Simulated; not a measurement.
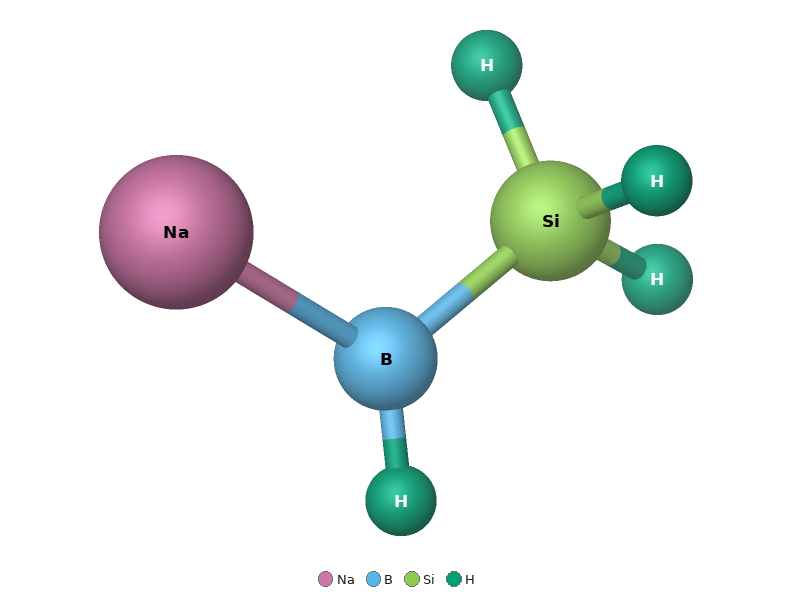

The computed structure is the end point of a PBE0-D4/def2-TZVP optimisation. No frequency run is at hand to confirm it as a minimum. Properties computed with RKS PBE0-D4/def2-TZVP.

Computed properties:

The species is BH₄NaSi (`[Na][BH][SiH3]`).
- dipole moment: 6.47 D
- dispersion correction: −9.9 kJ/mol

Cost: the PBE0-D4/def2-TZVP relaxation behind this (7 atoms in its input) took 62 s of wall time on 2 threads of Arm Neoverse V1. The host was shared, and the program was a development build.
